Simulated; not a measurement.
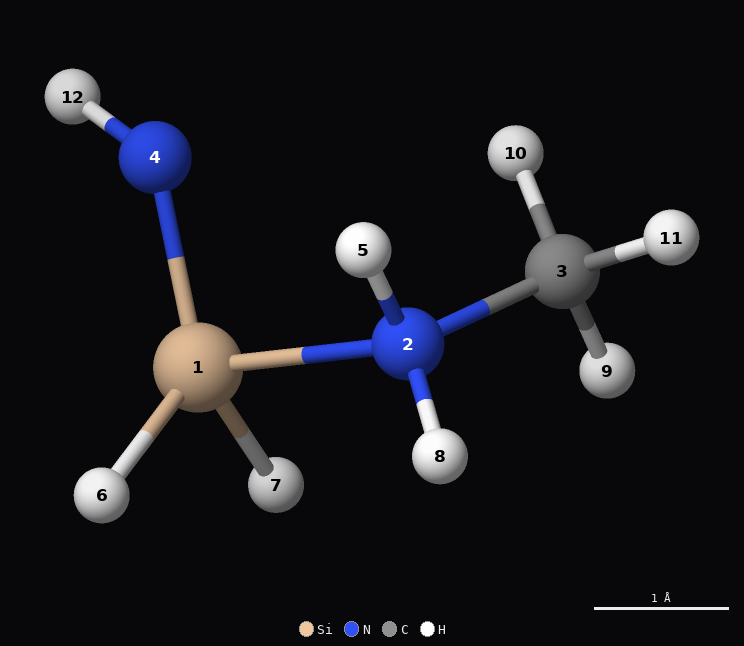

The view is orthographic, and the bar gives the scale. The geometry was computed by an optimisation with PBE0-D4/def2-TZVP.

Write Cartesian coordinates in Å in the frame of the picture: x to the right, y up, z towards the viewer, origin at the mean of the atomic positions.

```xyz
12
CH8N2Si
Si  -1.24  -0.45  -0.36
N    0.33  -0.28   0.74
C    1.48   0.27   0.00
N   -1.57   1.12  -0.47
H   -0.01   0.43   1.40
H   -1.97  -1.41   0.55
H   -0.66  -1.33  -1.44
H    0.57  -1.12   1.26
H    1.82  -0.48  -0.72
H    1.13   1.15  -0.53
H    2.30   0.52   0.68
H   -2.18   1.58  -1.12
```

Timing: the PBE0-D4/def2-TZVP run behind this (12 atoms in its input) needed 92 s of wall time on 4 threads (processor not recorded). The program was a development build.
